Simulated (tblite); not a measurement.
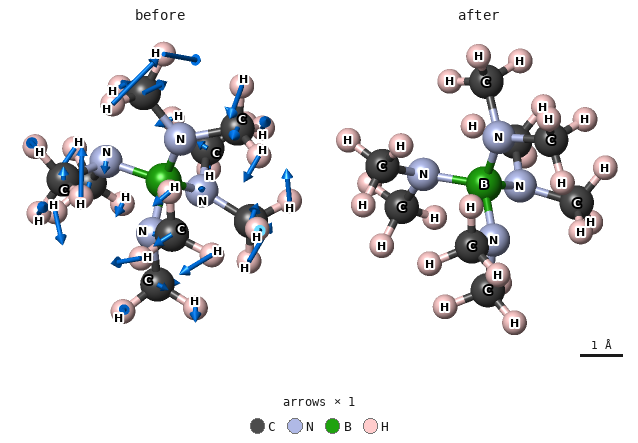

The structure of C₈H₂₄BN₄ (charge −1) before (left) and after (right) a relaxation, at one scale. The blue arrows give the displacements, at their true length.

The picture is a ball-and-stick view, seen from a free direction.

These are results of GFN2-xTB geometry optimisation, gas phase in tblite, not measurements. 

**Describe what moved and what it gained.**

The largest move after the best rigid fit is that of an H atom, 1.67 Å. Largest moves by element: H 1.67 Å, C 0.82 Å, N 0.55 Å, B 0.09 Å. Some distances before and after: B–N 1.489 → 1.556 Å, B–N 1.511 → 1.556 Å, C–H 1.122 → 1.085 Å, C–N 1.463 → 1.432 Å. Bond angles that change, for instance: N–B–N 104.7° → 114.4°, B–N–C 110.0° → 118.2°, N–C–H 116.4° → 109.4°. Groups turn about C–N by about 55°, C–N by about 55°, B–N by about 45°. After 187 geometry steps the energy has fallen by 1.844 eV.

The GFN2-xTB geometry optimisation behind this (37 atoms in its input) took 3.2 s (wall time) on 2 threads of Intel Xeon at 2.8 GHz, with a peak memory of 0.18 GiB. The host was shared, so the time is rough.
